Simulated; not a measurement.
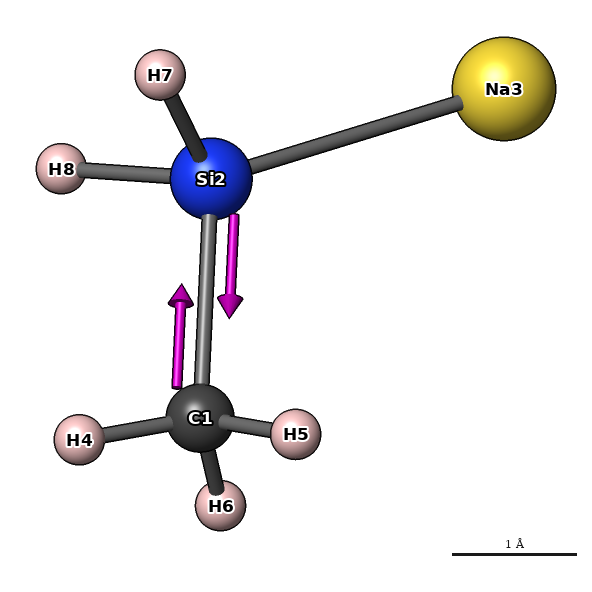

Arrows show the forces on the atoms, 0.5 Å of arrow for 1 eV/Å; forces under a tenth of the largest aren't drawn. Level of theory: PBE0-D4/def2-TZVP.

Along which bond is the force strongest?

Answer. C1–Si2, now 2.082 Å: the forces pull its atoms together, so a first step downhill shortens it.

List the force components in the frame of the picture (x right, y up, z towards the viewer), in eV/Å.

```tsv
atom	Fx	Fy	Fz
C1	0.08	1.70	−0.66
Si2	−0.08	−1.70	0.66
Na3	0.00	0.00	0.00
H4	0.00	0.00	0.00
H5	0.00	0.00	0.00
H6	0.00	0.00	0.00
H7	0.00	0.00	0.00
H8	0.00	0.00	0.00
```

Timing: the run behind this (8 atoms in its input) took 17 s of wall time on 2 threads (processor not recorded). The program was a development build.
